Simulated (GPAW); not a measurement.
# PbSe: crystal density minus free atoms

PbSe, cubic, space group Fm3̄m (No. 225), with a = 6.209 Å. Plotted is the density by PBE in GPAW (a 450 eV cutoff and 5 × 5 × 5 k-points) minus the superposed densities of free spherical atoms, in a plane that holds the shortest Pb–Se distance. The geometry is the one relaxed with PBE. Green marks more electrons than in the free atoms, pink fewer; grey discs hide the 0.65 Å about each nucleus in or near the plane.

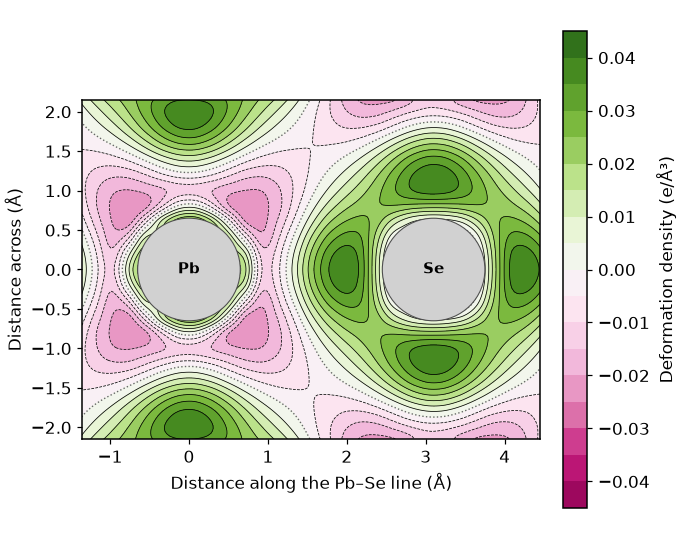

Pb and Se are 3.10 Å apart. Along the line between them the deformation density peaks 1.11 Å from Se, at 0.042 e/Å³; halfway it is 0.024 e/Å³. Counted over the region closer to an atom than to any other, the charges are Se −0.31 e and Pb +0.31 e (positive where electrons were lost). In the whole cell, more than half an ångström from the nuclei, the deformation density runs from −0.031 to 0.042 e/Å³.

Values given without a source come from calculations.

The run (GPAW, SCF and density, PBE, PbSe, 2 atoms, k-mesh 5×5×5, cutoff 450 eV) took 4.6 s on 4 MPI ranks of Arm Neoverse V2, shared host.
